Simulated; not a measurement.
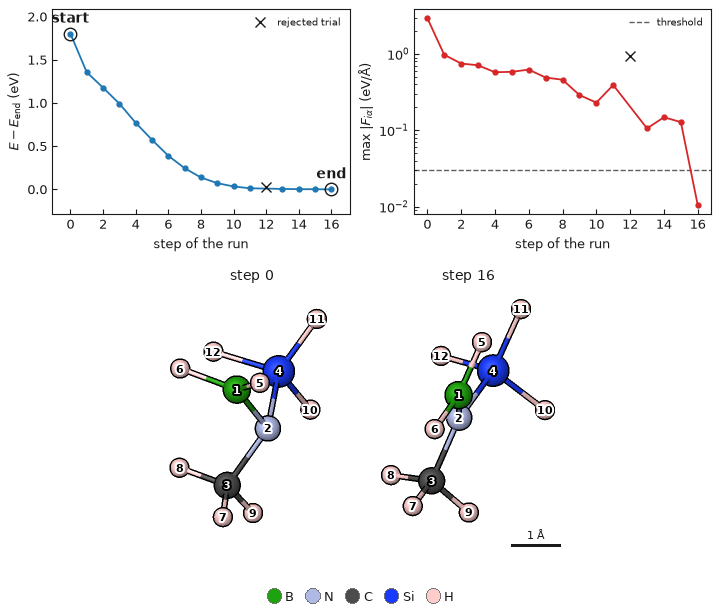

First and last geometry of a relaxation of CH8BNSi (coarse preliminary run), with the history of the run. A ball-and-stick model, seen from a free direction.

The start comes from a force field.

Computed with RKS PBE-D4/def2-SVP. Set-up: force threshold 0.03 eV/Å; at most 200 steps.

### Read the history and describe the run.

It converged. The atom that moves furthest after the best rigid fit is H6 (1.87 Å). Largest moves by element: H 1.87 Å, N 0.56 Å, C 0.26 Å, B 0.20 Å, Si 0.06 Å. Some distances before and after: B1–N2 1.520 → 1.409 Å, Si4–H11 1.386 → 1.496 Å, B1–H5 1.129 → 1.217 Å, C3–H9 1.069 → 1.112 Å. Bond angles that change, for instance: B1–N2–Si4 105.8° → 121.8°, B1–N2–C3 112.3° → 122.3°, H8–C3–H9 114.5° → 107.4°. After 15 accepted moves (16 points after the start) the energy has fallen by 1.804 eV. The largest force component goes from 3 to 0.011 eV/Å. The line search rejected the trial step at point 12 of the run, counted from 0.

Run time: the run behind this (12 atoms in its input) took 37 s (wall time) on 2 threads (processor not recorded). The program was a development build.
